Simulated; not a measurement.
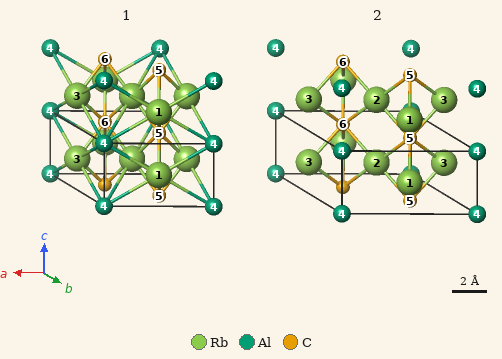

Two geometries of a crystal of Rb$_{3}$AlC$_{2}$ (built on the ScCo3B2 type) (coarse preliminary run), drawn at one scale. One is the start of a relaxation, the other its converged end. Style: ball-and-stick. Shown: the cell of the calculation, repeated 1 × 1 × 2 with one cell outlined, from a free direction.

All numbers below come from an electronic-structure code, DFT PBE, scalar-relativistic, plane waves, PAW. Set-up: plane-wave cutoff 420 eV; k-point mesh 3 × 3 × 4; occupations gaussian; smearing width 0.1 eV; collinear spin; cell and atoms relaxed; force threshold 0.04 eV/Å; at most 70 steps.

> Which of the two is the end point?

Structure 2 is the relaxed one. Case: ScCo3B2 type (P6/mmm, No. 191). The atoms keep their places relative to the cell (all moves are under 0.005 Å). Cell: a = b 6.585 → 8.126 Å (+23.4 %), c 4.010 → 4.007 Å (−0.1 %). Volume +52.2 %. Some distances before and after: Rb1–Rb2 3.293 → 4.063 Å, Rb1–Al4 3.855 → 4.530 Å, Rb1–C5 2.763 → 3.085 Å. Among the angles between lasting bonds that change: Rb1–C6–Rb1 93.0° → 81.0°, C5–Rb2–C6 87.0° → 99.0°, C5–Rb2–C5 93.0° → 81.0°. The space group stays P6/mmm (No. 191). Over 6 accepted moves (8 points after the start) the energy falls by 262 meV per atom. All forces vanish by symmetry, so only the cell relaxes. The pressure goes from 8.54 to −0.02 GPa. At 2 points the geometry stayed and the basis and grid were re-selected for the new cell (energy shift of 25.7 meV per atom at most each time). Cost: 46 s on 1 thread of Arm Neoverse V2 (shared host), peak memory 0.49 GiB.

Limits of the set-up: the k-point mesh may be coarse for a cell with partly filled bands.
